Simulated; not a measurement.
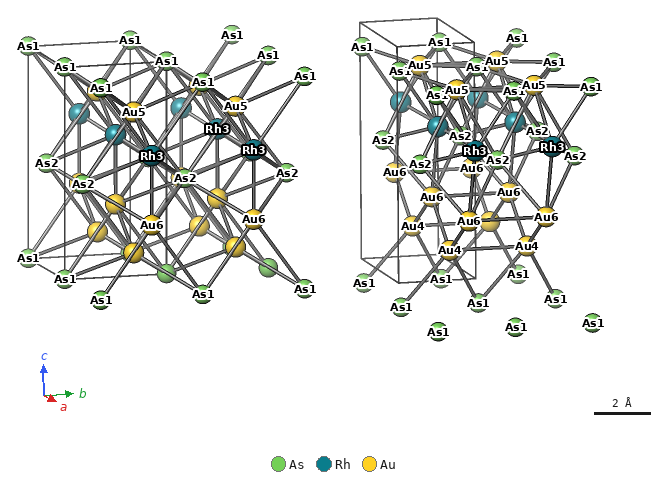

Two geometries of crystalline As$_{2}$RhAu$_{3}$ (built on the Y2Cu3Si-25 type type), drawn at one scale. One is the start of a relaxation, the other its converged end. Style: ball-and-stick. Shown: the cell of the calculation, repeated 2 × 2 × 1 with one cell outlined, slightly off an axis.

These are results of DFT, PBEsol, plane waves, PAW, not measurements. Settings: plane-wave cutoff 420 eV; k-point mesh 6 × 6 × 4; occupations fermi dirac; smearing width 0.03 eV; no spin polarisation; cell and atoms relaxed; force threshold 0.01 eV/Å; at most 120 steps.

> Which one is relaxed?

The right one is the relaxed one. The energy falls by 585 meV per atom in 18 accepted moves (22 points after the start). Largest force component: 0.48 eV/Å at the start, 0.0037 eV/Å at the end. The pressure goes from −7.47 to 0.00 GPa. The line search rejected the trial steps at points 9, 17 of the run. At 2 points the geometry stayed and the basis and grid were re-selected for the new cell (energy shift of 0.4 meV per atom at most each time). The largest move relative to the cell is that of As1, 0.90 Å along [1 0 −2]. By element the largest moves are As 0.90 Å, Au 0.69 Å, Rh 0.24 Å. The volume changes by −13.8 %, with a 4.350 → 4.465 Å (+2.7 %), b 3.818 → 2.892 Å (−24.3 %), c 7.719 → 8.564 Å (+10.9 %), β 90.1° → 92.6°. Some distances before and after: As1–Au4 3.149 → 4.242 Å, As1–As1 3.818 → 2.892 Å, Au4–Au4 3.818 → 2.892 Å, As1–Au6 3.246 → 4.153 Å. Among the angles between lasting bonds that change: Rh3–Au5–Au4 119.1° → 152.1°, As1–Au4–Au6 68.3° → 96.1°, Au5–Au4–Au6 122.6° → 147.9°. The space group stays Pm (No. 6).

Time and hardware: the PBEsol relaxation behind this (6 atoms in its input) needed 9.2 min (wall time) on 2 threads of Arm Neoverse V1, with a peak memory of 0.76 GiB. Launch command: `dft run input.yaml --threads 2 --pin off --max-ram 2211MiB --backend cpu --events-out ev --progress --plain --runs-dir out`. The host was shared with other jobs. The program was a development build.
